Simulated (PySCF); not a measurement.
# B2H2ClF (SMILES BB(F)Cl): HF/6-311G (sfX2C, Cartesian functions)

What is the electrostatic solvation energy at fixed shape (IEF-PCM, nitromethane) of B2H2ClF at HF/6-311G (sfX2C, Cartesian functions)? Input form: a Python script.

The calculation is run with PySCF 2.14.0.

6 further runs of the same task are left out: 1 that didn't finish, 5 set aside as unsound or not needed.

## (1) The structure to begin with

The species is B2H2ClF (6 atoms), meant as a singlet with charge 0. SMILES: `BB(F)Cl`. The shape is that of a GFN2-xTB optimisation.

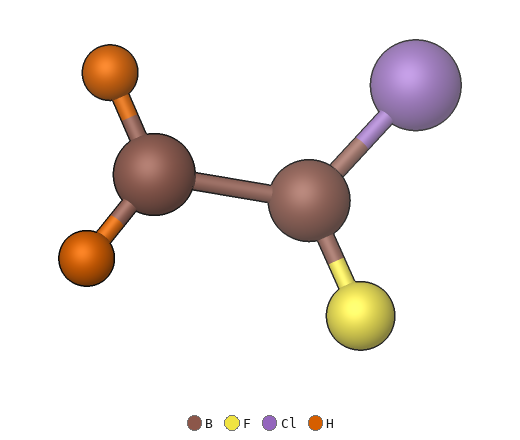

Viewed from a chosen angle; boron brown, fluorine yellow, chlorine purple, hydrogen orange.

## (2) Localised orbitals at HF/6-311G (sfX2C, Cartesian functions)

File calc.py:

```python
# BB(F)Cl
import numpy
from pyscf import gto, lo

mol = gto.Mole()
mol.atom = '''
B     -0.788658     1.564410    -0.016573
B      0.733214    -1.245008     0.142542
F      2.315897    -1.803914     2.013371
Cl     0.408729    -3.673023    -2.009554
H     -2.128776     2.073294    -1.694895
H     -0.540405     3.084260     1.565109
'''
mol.basis = '6-311g'
mol.cart = True
mol.unit = 'bohr'
mol.spin = 0
mol.verbose = 4
mol.max_memory = 1860
mol.build()

mf = mol.RHF()
mf = mf.x2c()
mf.kernel()

energy = mf.e_tot
print('E = %.10f Eh' % energy)
occ = mf.mo_coeff[:, 0:mol.nelec[0]]
loc = lo.ER(mol, occ).kernel()
r1 = numpy.einsum('xij,ip,jp->px', mol.intor('int1e_r'), loc, loc)
spread = numpy.einsum('ij,ip,jp->p', mol.intor('int1e_r2'), loc, loc) - (r1 ** 2).sum(1)
centres = r1 * 0.529177
print('orbital  centre (A)  spread (bohr^2)')
for i, (c, s) in enumerate(zip(centres, spread), 1):
    print('%3d %9.4f %9.4f %9.4f %9.4f' % (i, *c, s))
```

Run with:

```
$ OMP_NUM_THREADS=1 python calc.py
```

Output:

```text
PySCF version 2.14.0

[INPUT] num. atoms = 6
[INPUT] num. electrons = 38
[INPUT] charge = 0
[INPUT] spin (= nelec alpha-beta = 2S) = 0
[INPUT] symmetry False subgroup None
[INPUT] Mole.unit = bohr
[INPUT] Cartesian GTO integrals (6d 10f)
[INPUT] Symbol           X                Y                Z      unit          X                Y                Z       unit  Magmom
[INPUT]  1 B     -0.417339840810   0.827850120535  -0.008770053917 AA   -0.788658000000   1.564410000000  -0.016573000000 Bohr   0.0
[INPUT]  2 B      0.388000139527  -0.658829861013   0.075429977999 AA    0.733214000000  -1.245008000000   0.142542000000 Bohr   0.0
[INPUT]  3 F      1.225519915238  -0.954590179260   1.065430050327 AA    2.315897000000  -1.803914000000   2.013371000000 Bohr   0.0
[INPUT]  4 Cl     0.216290072242  -1.943680066785  -1.063410180913 AA    0.408729000000  -3.673023000000  -2.009554000000 Bohr   0.0
[INPUT]  5 H     -1.126499746353   1.097139936337  -0.896899808902 AA   -2.128776000000   2.073294000000  -1.694895000000 Bohr   0.0
[INPUT]  6 H     -0.285970010667   1.632120104552   0.828220015406 AA   -0.540405000000   3.084260000000   1.565109000000 Bohr   0.0

nuclear repulsion = 121.979210977624
number of shells = 38
number of NR pGTOs = 131
number of NR cGTOs = 66
basis = 6-311g
ecp = {}

******** <class 'pyscf.x2c.sfx2c1e.sfX2C1eRHF'> ********
method = sfX2C1eRHF
initial guess = minao
damping factor = 0
level_shift factor = 0
DIIS = <class 'pyscf.scf.diis.CDIIS'>
diis_start_cycle = 1
diis_space = 8
diis_damp = 0
SCF conv_tol = 1e-09
SCF conv_tol_grad = None
SCF max_cycles = 50
direct_scf = True
direct_scf_tol = 1e-13

******** <class 'pyscf.x2c.sfx2c1e.SpinFreeX2CHelper'> ********
approx = 1e
xuncontract = 1
Set gradient conv threshold to 3.16228e-05
Initial guess from minao.
init E= -611.348724938934
  HOMO = -0.310840138982912  LUMO = -0.0701464308789639  gap/eV = 6.54961
cycle= 1 E= -610.81714383216  delta_E= 0.532  |g|= 0.525  |ddm|= 1.93
  HOMO = -0.462900497162417  LUMO = -0.0512463402060508  gap/eV = 11.20168
cycle= 2 E= -610.884643719034  delta_E= -0.0675  |g|= 0.309  |ddm|= 0.677
  HOMO = -0.461800481010657  LUMO = -0.0108915454533525  gap/eV = 12.26986
cycle= 3 E= -610.900024969148  delta_E= -0.0154  |g|= 0.0491  |ddm|= 0.228
  HOMO = -0.456637388482104  LUMO = 0.00288927606137818  gap/eV = 12.50436
cycle= 4 E= -610.900891086759  delta_E= -0.000866  |g|= 0.0137  |ddm|= 0.0791
  HOMO = -0.457373879561246  LUMO = 0.00043184739508759  gap/eV = 12.45753
cycle= 5 E= -610.90097337229  delta_E= -8.23e-05  |g|= 0.00324  |ddm|= 0.0262
  HOMO = -0.458261068920164  LUMO = 4.19755120020987e-05  gap/eV = 12.47106
cycle= 6 E= -610.900977707689  delta_E= -4.34e-06  |g|= 0.000866  |ddm|= 0.00591
  HOMO = -0.458170023090215  LUMO = 0.00012772570188493  gap/eV = 12.47092
cycle= 7 E= -610.900978282961  delta_E= -5.75e-07  |g|= 0.000205  |ddm|= 0.00274
  HOMO = -0.458159933483197  LUMO = 0.000142723098783323  gap/eV = 12.47105
cycle= 8 E= -610.900978318501  delta_E= -3.55e-08  |g|= 3.9e-05  |ddm|= 0.000652
  HOMO = -0.458160536452559  LUMO = 0.000138566633129289  gap/eV = 12.47095
cycle= 9 E= -610.900978319897  delta_E= -1.4e-09  |g|= 8.55e-06  |ddm|= 0.000103
  HOMO = -0.458159337373415  LUMO = 0.000139615565349649  gap/eV = 12.47095
cycle= 10 E= -610.900978319968  delta_E= -7.01e-11  |g|= 2.47e-06  |ddm|= 2.15e-05
  HOMO = -0.458159364984417  LUMO = 0.000139301387766193  gap/eV = 12.47094
Extra cycle  E= -610.900978319973  delta_E= -5.91e-12  |g|= 1.25e-06  |ddm|= 3.94e-06
converged SCF energy = -610.900978319973
E = -610.9009783200 Eh

******** <class 'pyscf.lo.edmiston.EdmistonRuedenberg'> ********
conv_tol = 1e-06
conv_tol_grad = None
max_cycle = 100
max_stepsize = 0.05
max_iters = 20
kf_interval = 5
kf_trust_region = 5
ah_start_tol = 1000000000.0
ah_start_cycle = 1
ah_level_shift = 0
ah_conv_tol = 1e-12
ah_lindep = 1e-14
ah_max_cycle = 40
ah_trust_region = 3
init_guess = atomic
algorithm = ciah
Set conv_tol_grad to 0.000316228
Init f(x)= 38.074247711857  |g|= 5.80804
macro= 1  f(x)= 39.285974949684  delta_f= 1.21173  |g|= 2.31781  4 KF 20 Hx
macro= 2  f(x)= 39.576782343633  delta_f= 0.290807  |g|= 0.535509  4 KF 21 Hx
macro= 3  f(x)= 39.598708480287  delta_f= 0.0219261  |g|= 0.239706  4 KF 22 Hx
macro= 4  f(x)= 39.601011707495  delta_f= 0.00230323  |g|= 0.0147087  5 KF 26 Hx
macro= 5  f(x)= 39.601036393615  delta_f= 2.46861e-05  |g|= 0.000502255  3 KF 11 Hx
macro= 6  f(x)= 39.601036393458  delta_f= -1.56547e-10  |g|= 0.000188222  2 KF 9 Hx
macro X = 6  f(x)= 39.601036393458  |g|= 0.000188222  12 intor 22 KF 109 Hx
orbital  centre (A)  spread (bohr^2)
  1    0.2163   -1.9437   -1.0635    0.0179
  2    1.2255   -0.9546    1.0653    0.0562
  3    0.2162   -1.9445   -1.0641    0.2518
  4    0.2164   -1.9412   -1.0609    0.2507
  5    0.2169   -1.9410   -1.0614    0.2508
  6    0.2164   -1.9433   -1.0631    0.2516
  7    0.3878   -0.6590    0.0751    0.1777
  8   -0.4173    0.8277   -0.0088    0.1764
  9    1.2072   -0.9485    1.0433    1.2970
 10    0.2858   -1.4470   -0.6310    2.9010
 11    1.1568   -0.9325    0.9825    2.0199
 12    1.2117   -0.9513    1.0481    1.7942
 13   -0.9464    1.0207   -0.6783    2.8078
 14    1.1832   -0.9402    1.0150    2.0337
 15   -0.3123    1.4215    0.6226    2.8378
 16    0.0827   -1.7456   -1.4333    3.1840
 17   -0.0093    0.0627    0.0216    2.9966
 18   -0.0736   -2.1359   -0.8555    3.6768
 19    0.6100   -2.1266   -1.0555    3.3089
```

Run time: 23 s. Hardware: 1 thread of Arm Neoverse V1, shared host; peak memory 0.14 GiB.

## (3) Localised orbitals at HF/6-311G (sfX2C, Cartesian functions, IEF-PCM nitromethane)

File calc.py:

```python
import numpy
from pyscf import gto, scf, lo, solvent

mol = gto.M(
    atom='''
B     -0.788658     1.564410    -0.016573
B      0.733214    -1.245008     0.142542
F      2.315897    -1.803914     2.013371
Cl     0.408729    -3.673023    -2.009554
H     -2.128776     2.073294    -1.694895
H     -0.540405     3.084260     1.565109
''',
    max_memory=1860,
    spin=0,
    unit='bohr',
    basis='6-311g',
    verbose=4,
    cart=True,
)

myscf = scf.RHF(mol)
myscf = myscf.sfx2c1e()
myscf = myscf.PCM()
myscf.with_solvent.method = 'IEF-PCM'
myscf.with_solvent.eps = 36.562  # nitromethane
myscf.kernel()

e_tot = myscf.e_tot
print(f'total energy: {e_tot:.8f} hartree')
occ = myscf.mo_coeff[:, 0:mol.nelec[0]]
loc = lo.ER(mol, occ).kernel()
r1 = numpy.einsum('xij,ip,jp->px', mol.intor('int1e_r'), loc, loc)
spread = numpy.einsum('ij,ip,jp->p', mol.intor('int1e_r2'), loc, loc) - (r1 ** 2).sum(1)
centres = r1 * 0.529177
print('orbital  centre (A)  spread (bohr^2)')
for i, (c, s) in enumerate(zip(centres, spread), 1):
    print('%3d %9.4f %9.4f %9.4f %9.4f' % (i, *c, s))
```

Run with:

```
$ OMP_NUM_THREADS=1 python calc.py
```

Output:

```text
PySCF version 2.14.0

[INPUT] num. atoms = 6
[INPUT] num. electrons = 38
[INPUT] charge = 0
[INPUT] spin (= nelec alpha-beta = 2S) = 0
[INPUT] symmetry False subgroup None
[INPUT] Mole.unit = bohr
[INPUT] Cartesian GTO integrals (6d 10f)
[INPUT] Symbol           X                Y                Z      unit          X                Y                Z       unit  Magmom
[INPUT]  1 B     -0.417339840810   0.827850120535  -0.008770053917 AA   -0.788658000000   1.564410000000  -0.016573000000 Bohr   0.0
[INPUT]  2 B      0.388000139527  -0.658829861013   0.075429977999 AA    0.733214000000  -1.245008000000   0.142542000000 Bohr   0.0
[INPUT]  3 F      1.225519915238  -0.954590179260   1.065430050327 AA    2.315897000000  -1.803914000000   2.013371000000 Bohr   0.0
[INPUT]  4 Cl     0.216290072242  -1.943680066785  -1.063410180913 AA    0.408729000000  -3.673023000000  -2.009554000000 Bohr   0.0
[INPUT]  5 H     -1.126499746353   1.097139936337  -0.896899808902 AA   -2.128776000000   2.073294000000  -1.694895000000 Bohr   0.0
[INPUT]  6 H     -0.285970010667   1.632120104552   0.828220015406 AA   -0.540405000000   3.084260000000   1.565109000000 Bohr   0.0

nuclear repulsion = 121.979210977624
number of shells = 38
number of NR pGTOs = 131
number of NR cGTOs = 66
basis = 6-311g
ecp = {}

******** <class 'pyscf.solvent._attach_solvent.PCMsfX2C1eRHF'> ********
method = PCMsfX2C1eRHF
initial guess = minao
damping factor = 0
level_shift factor = 0
DIIS = <class 'pyscf.scf.diis.CDIIS'>
diis_start_cycle = 1
diis_space = 8
diis_damp = 0
SCF conv_tol = 1e-09
SCF conv_tol_grad = None
SCF max_cycles = 50
direct_scf = True
direct_scf_tol = 1e-13

******** <class 'pyscf.x2c.sfx2c1e.SpinFreeX2CHelper'> ********
approx = 1e
xuncontract = 1
******** <class 'pyscf.solvent.pcm.PCM'> (In testing) ********

WARN: PCM is an experimental feature. It is still in testing.
Features and APIs may be changed in the future.

lebedev_order = 29 (302 grids per sphere)
eps = 36.562
frozen = False
Set gradient conv threshold to 3.16228e-05
Initial guess from minao.
PCM E_diel = -0.000159355299490276
Solvent Energy = -0.000159355299490276
init E= -611.348884294233
  HOMO = -0.305376156115382  LUMO = -0.0652647581406995  gap/eV = 6.53376
PCM E_diel = -0.0118869524262201
Solvent Energy = -0.0118869524262201
cycle= 1 E= -610.829291910642  delta_E= 0.52  |g|= 0.51  |ddm|= 1.93
  HOMO = -0.464273127751918  LUMO = -0.0249726580433521  gap/eV = 11.95397
PCM E_diel = -0.00543763699011831
Solvent Energy = -0.00543763699011831
cycle= 2 E= -610.893448071502  delta_E= -0.0642  |g|= 0.29  |ddm|= 0.614
  HOMO = -0.458702626925714  LUMO = 0.00660700266046826  gap/eV = 12.66172
PCM E_diel = -0.00685302495703187
Solvent Energy = -0.00685302495703187
cycle= 3 E= -610.906549525916  delta_E= -0.0131  |g|= 0.0488  |ddm|= 0.206
  HOMO = -0.453026844986898  LUMO = 0.0188724109597568  gap/eV = 12.84103
PCM E_diel = -0.00699630066887529
Solvent Energy = -0.00699630066887529
cycle= 4 E= -610.907404005588  delta_E= -0.000854  |g|= 0.0124  |ddm|= 0.0758
  HOMO = -0.454195960664403  LUMO = 0.0170319662091066  gap/eV = 12.82277
PCM E_diel = -0.00696487463084888
Solvent Energy = -0.00696487463084888
cycle= 5 E= -610.90747695645  delta_E= -7.3e-05  |g|= 0.00294  |ddm|= 0.025
  HOMO = -0.454944858256766  LUMO = 0.0166875093490705  gap/eV = 12.83377
PCM E_diel = -0.00696696483182312
Solvent Energy = -0.00696696483182312
cycle= 6 E= -610.907480919013  delta_E= -3.96e-06  |g|= 0.000834  |ddm|= 0.00588
  HOMO = -0.454862843401879  LUMO = 0.0167589569475191  gap/eV = 12.83348
PCM E_diel = -0.00696673766609919
Solvent Energy = -0.00696673766609919
cycle= 7 E= -610.907481481858  delta_E= -5.63e-07  |g|= 0.000197  |ddm|= 0.0028
  HOMO = -0.454853278764112  LUMO = 0.0167702701356892  gap/eV = 12.83353
PCM E_diel = -0.00696602921999686
Solvent Energy = -0.00696602921999686
cycle= 8 E= -610.907481516169  delta_E= -3.43e-08  |g|= 3.57e-05  |ddm|= 0.000692
  HOMO = -0.454854424125404  LUMO = 0.0167667898702729  gap/eV = 12.83347
PCM E_diel = -0.00696596365235821
Solvent Energy = -0.00696596365235821
cycle= 9 E= -610.907481517271  delta_E= -1.1e-09  |g|= 7.11e-06  |ddm|= 0.000103
  HOMO = -0.454853605716899  LUMO = 0.0167676703871825  gap/eV = 12.83347
PCM E_diel = -0.00696597689520863
Solvent Energy = -0.00696597689520863
cycle= 10 E= -610.907481517318  delta_E= -4.76e-11  |g|= 2.16e-06  |ddm|= 1.82e-05
  HOMO = -0.454853741978814  LUMO = 0.0167674408052231  gap/eV = 12.83347
PCM E_diel = -0.00696598298212709
Solvent Energy = -0.00696598298212709
Extra cycle  E= -610.907481517322  delta_E= -4.21e-12  |g|= 1.16e-06  |ddm|= 3.57e-06
converged SCF energy = -610.907481517322
total energy: -610.90748152 hartree

******** <class 'pyscf.lo.edmiston.EdmistonRuedenberg'> ********
conv_tol = 1e-06
conv_tol_grad = None
max_cycle = 100
max_stepsize = 0.05
max_iters = 20
kf_interval = 5
kf_trust_region = 5
ah_start_tol = 1000000000.0
ah_start_cycle = 1
ah_level_shift = 0
ah_conv_tol = 1e-12
ah_lindep = 1e-14
ah_max_cycle = 40
ah_trust_region = 3
init_guess = atomic
algorithm = ciah
Set conv_tol_grad to 0.000316228
Init f(x)= 38.07862549815  |g|= 5.80751
macro= 1  f(x)= 39.337157498393  delta_f= 1.25853  |g|= 2.27752  4 KF 20 Hx
macro= 2  f(x)= 39.564063887507  delta_f= 0.226906  |g|= 0.792098  4 KF 20 Hx
macro= 3  f(x)= 39.605544557629  delta_f= 0.0414807  |g|= 0.223743  4 KF 22 Hx
macro= 4  f(x)= 39.607450845348  delta_f= 0.00190629  |g|= 0.0221536  5 KF 27 Hx
macro= 5  f(x)= 39.607452083037  delta_f= 1.23769e-06  |g|= 0.00884845  5 KF 25 Hx
macro= 6  f(x)= 39.607453485174  delta_f= 1.40214e-06  |g|= 0.00766657  4 KF 23 Hx
macro= 7  f(x)= 39.607454735592  delta_f= 1.25042e-06  |g|= 0.00661136  4 KF 23 Hx
macro= 8  f(x)= 39.607465943773  delta_f= 1.12082e-05  |g|= 0.00650268  4 KF 20 Hx
macro= 9  f(x)= 39.607492556821  delta_f= 2.6613e-05  |g|= 0.00118081  2 KF 6 Hx
macro= 10  f(x)= 39.607499321328  delta_f= 6.76451e-06  |g|= 0.000500824  2 KF 6 Hx
macro= 11  f(x)= 39.607499326153  delta_f= 4.82427e-09  |g|= 6.62276e-05  1 KF 2 Hx
macro X = 11  f(x)= 39.607499326153  |g|= 6.62276e-05  22 intor 39 KF 194 Hx
orbital  centre (A)  spread (bohr^2)
  1    0.2163   -1.9437   -1.0635    0.0180
  2    1.2254   -0.9546    1.0653    0.0562
  3    0.2162   -1.9445   -1.0641    0.2520
  4    0.2168   -1.9401   -1.0603    0.2445
  5    0.2165   -1.9423   -1.0622    0.2561
  6    0.2164   -1.9434   -1.0631    0.2516
  7    0.3878   -0.6590    0.0751    0.1776
  8   -0.4173    0.8277   -0.0088    0.1763
  9    1.2077   -0.9489    1.0439    1.2989
 10    0.2865   -1.4524   -0.6329    2.9001
 11    1.1595   -0.9338    0.9854    2.0139
 12    1.2125   -0.9522    1.0486    1.7906
 13   -0.9469    1.0207   -0.6790    2.8069
 14    1.1858   -0.9410    1.0181    2.0045
 15   -0.3115    1.4219    0.6239    2.8379
 16    0.0945   -1.7459   -1.4364    3.1977
 17   -0.0073    0.0584    0.0217    2.9806
 18   -0.0840   -2.1385   -0.8661    3.6207
 19    0.6088   -2.1380   -1.0525    3.2889
```

Run time: 46 s. Hardware: 1 thread of Arm Neoverse V1, shared host; peak memory 0.22 GiB.

## (4) Results

Level: HF/6-311G (sfX2C, Cartesian functions).

| quantity | value |
| --- | --- |
| gas phase: total energy | -610.90098 Eh |
| gas phase: dipole moment | 2.09 D |
| gas phase: HOMO energy | -12.47 eV |
| gas phase: LUMO energy | 0.00 eV |
| gas phase: HOMO–LUMO gap | 12.47 eV |
| IEF-PCM, nitromethane: total energy | -610.90748 Eh |
| IEF-PCM, nitromethane: dipole moment | 2.36 D |
| IEF-PCM, nitromethane: HOMO energy | -12.38 eV |
| IEF-PCM, nitromethane: LUMO energy | 0.46 eV |
| IEF-PCM, nitromethane: HOMO–LUMO gap | 12.83 eV |
| IEF-PCM, nitromethane: solvent term in the energy | -18.3 kJ/mol |
| energy change from gas to solvent at fixed shape | -0.177 eV |

**Reading.** The solvent model (IEF-PCM, nitromethane) lowers the energy by 0.18 eV (−17.1 kJ/mol) at the same shape. It holds the electrostatic part alone, without cavity or dispersion terms.
